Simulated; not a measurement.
# U-wB97M-V/6-311G(d,p) run of NH+ (SMILES [NH+])

Aim: the vertical doublet–quartet gap of NH+ at U-wB97M-V/6-311G**, from 2 runs. 

The calculation is run with an electronic-structure code.

8 further runs of the same task are left out: 2 that didn't finish, 6 set aside as unsound or not needed.

### Step 1. The molecule

NH+ has 2 atoms, charge +1, and is taken as a doublet. As SMILES, `[NH+]`. Geometry: relaxed at GFN2-xTB.

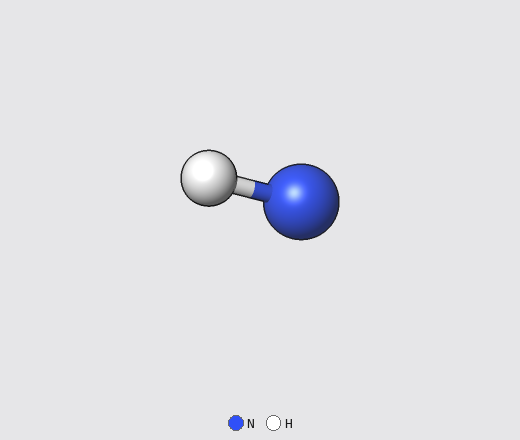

The structure, seen from a chosen angle (nitrogen blue, hydrogen white).

### Step 2. The energy at U-wB97M-V/6-311G(d,p)

The input, input.yaml:

```yaml
basis:
  gaussian: {orbitals: 6-311G_st__st_.json}
crystal:
  periodic: [false, false, false]
  atoms:
    - {symbol: "N", position_ang: [0.000000, 0.000000, 0.000000]}
    - {symbol: H, position_ang: [0.000000, 0.000000, 1.092650]}
total_charge: 1
magnetization: {spin_polarized: true, initial_magnetization: 1}
hamiltonian: {xc: {name: wB97M-V}}
accuracy: high
```

The basis set 6-311G** is read from a file made from the Basis Set Exchange's data (not shown).

Run with:

```bash
$ dft run input.yaml --threads 1 --pin off --max-ram 2610MiB --events-out events.jsonl --progress --plain --runs-dir runs
```

Standard output:

```text
Warning: RAYON_NUM_THREADS=1 ignored (pool sized by the plan → 1); use --threads N
Functional definition: wB97M-V
  name "wB97M-V"
  parameter omega = 0.3/bohr
  parameter cx = 0.15
  parameter cx01 = 1.007
  parameter cx10 = 0.259
  parameter css00 = 0.443
  parameter css04 = -1.437
  parameter css10 = -4.535
  parameter css20 = -3.390
  parameter css43 = 4.278
  parameter cos00 = 1.000
  parameter cos10 = 1.358
  parameter cos20 = 2.924
  parameter cos21 = -8.812
  parameter cos60 = -1.390
  parameter cos61 = 9.142
  parameter b = 6.0
  parameter c = 0.01
  gx(w, u) = 1 - cx + cx01*u + cx10*w
  gss(w, u) = css00 + css04*u^4 + css10*w + css20*w^2 + css43*w^4*u^3
  gos(w, u) = cos00 + cos10*w + (cos20 + cos21*u)*w^2 + (cos60 + cos61*u)*w^6
  exchange = spin_sum(e_x_unif_sr(omega)*gx(b97_w, b97_u_x)) + cx*exact_x_sr(omega) + exact_x_lr(omega)
  correlation = spin_sum(e_c_pw_mod_same_spin*gss(b97_w, b97_u_same))
      + integral(e_c_pw_mod_opposite_spin*gos(b97_w_opposite, b97_u_opposite)) + vv10(b, c)
357 factors; integrals over basis functions are off by at most 3.5e-9 eV
110 factors; integrals over basis functions are off by at most 2.0e-9 eV
mean field evaluation 1: about -1488.3573 eV, gradient 1.3e1 eV
mean field evaluation 2: about -1488.9505 eV, gradient 5.6e0 eV
mean field evaluation 4: about -1489.0649 eV, gradient 3.4e-1 eV
mean field evaluation 8: about -1489.0658 eV, gradient 4.8e-3 eV
mean field evaluation 16: about -1489.0658 eV, gradient 1.2e-7 eV
mean field -1489.06584340 eV, -54.7221604197 hartree, gradient 1.1e-8 eV, S^2 0.752122; 1 other end points of the search recorded, 0 dependent functions left out
reference -1489.06584525 eV, -54.7221604877 hartree; 4, 3 occupied and 20, 21 virtual orbitals, 357 factors
Total energy: -1489.06584525 eV, -54.7221604877 hartree
```

Run time: 5.1 s. Hardware: 1 thread of Arm Neoverse V1, shared host; peak memory 0.2 GiB.

### Step 3. The quartet at the same level

The input, job.yaml:

```yaml
crystal:
  periodic: [false, false, false]
  atoms:
    - {symbol: N, position_ang: [0.000000, 0.000000, 0.000000]}
    - {symbol: H, position_ang: [0.000000, 0.000000, 1.092650]}
basis:
  gaussian:
    orbitals: 6-311G_st__st_.json
total_charge: 1
magnetization:
  spin_polarized: true
  initial_magnetization: 3
hamiltonian:
  xc: {name: wB97M-V}
accuracy: high
```

The basis set 6-311G** is read from a file made from the Basis Set Exchange's data (not shown).

Run with:

```bash
$ dft run job.yaml --threads 1 --pin off --max-ram 2610MiB --events-out events.jsonl --progress --plain --runs-dir runs
```

Standard output:

```text
Warning: RAYON_NUM_THREADS=1 ignored (pool sized by the plan → 1); use --threads N
[... 19 set-up lines as earlier in the session ...]
  gx(w, u) = 1 - cx + cx01*u + cx10*w
  gss(w, u) = css00 + css04*u^4 + css10*w + css20*w^2 + css43*w^4*u^3
  gos(w, u) = cos00 + cos10*w + (cos20 + cos21*u)*w^2 + (cos60 + cos61*u)*w^6
[... 2 set-up lines as earlier in the session ...]
      + integral(e_c_pw_mod_opposite_spin*gos(b97_w_opposite, b97_u_opposite)) + vv10(b, c)
357 factors; integrals over basis functions are off by at most 3.5e-9 eV
110 factors; integrals over basis functions are off by at most 2.0e-9 eV
mean field evaluation 1: about -1487.8545 eV, gradient 1.6e1 eV
mean field evaluation 2: about -1488.7404 eV, gradient 6.3e0 eV
mean field evaluation 4: about -1488.8817 eV, gradient 2.3e-1 eV
mean field evaluation 8: about -1488.8833 eV, gradient 1.1e-2 eV
mean field evaluation 16: about -1488.8833 eV, gradient 2.8e-8 eV
mean field -1488.88330020 eV, -54.7154520808 hartree, gradient 2.9e-8 eV, S^2 3.751992; 0 other end points of the search recorded, 0 dependent functions left out
reference -1488.88330182 eV, -54.7154521406 hartree; 5, 2 occupied and 19, 22 virtual orbitals, 357 factors
Total energy: -1488.88330182 eV, -54.7154521406 hartree
```

Wall time 4.2 s (1 thread of Arm Neoverse V1, shared host); peak memory 0.2 GiB.

### Step 4. Results

Level: U-wB97M-V/6-311G**.

| quantity | value |
| --- | --- |
| doublet: total energy | -54.72216 Eh |
| doublet: ⟨S²⟩ | 0.752 |
| quartet: total energy | -54.71545 Eh |
| quartet: ⟨S²⟩ | 3.752 |
| vertical energy of the quartet above the doublet | 0.183 eV |

At this shape the quartet lies 0.18 eV (17.6 kJ/mol) above the doublet.
